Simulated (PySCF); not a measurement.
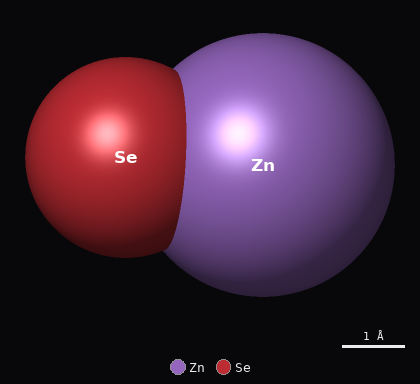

A diatomic species, drawn at its r2SCAN/3-21G (UKS) bond length. The species has charge +1 and is a spin doublet. Singly occupied orbitals: π↑. Program: PySCF 2.14.0; non-relativistic.

Give the equilibrium distance, the harmonic wavenumber and the dissociation energy to ground-configuration atoms with BHandHLYP/3-21G (UKS); CCSD(T)/3-21G (ROHF); CCSD/3-21G (ROHF); HF/3-21G (ROHF); LDA/3-21G (UKS); MP2/3-21G (ROHF); PBE/3-21G (UKS); TPSS/3-21G (UKS); r2SCAN/3-21G (UKS).

The species is ZnSe(+).

| level | r_e (Å) | ω_e (cm⁻¹) | D_e (eV) |
| --- | --- | --- | --- |
| BHandHLYP/3-21G (UKS) | 2.316 | 277 | 2.11 |
| CCSD(T)/3-21G (ROHF) | 2.395 | 251 | 1.72 |
| CCSD/3-21G (ROHF) | 2.397 | 250 | 1.66 |
| HF/3-21G (ROHF) | 2.369 | 274 | 0.62 |
| LDA/3-21G (UKS) | 2.221 | 302 | 3.39 |
| MP2/3-21G (ROHF) | 2.367 | 270 | 1.49 |
| PBE/3-21G (UKS) | 2.281 | 286 | 2.90 |
| TPSS/3-21G (UKS) | 2.293 | 282 | 2.75 |
| r2SCAN/3-21G (UKS) | 2.283 | 288 | 2.55 |
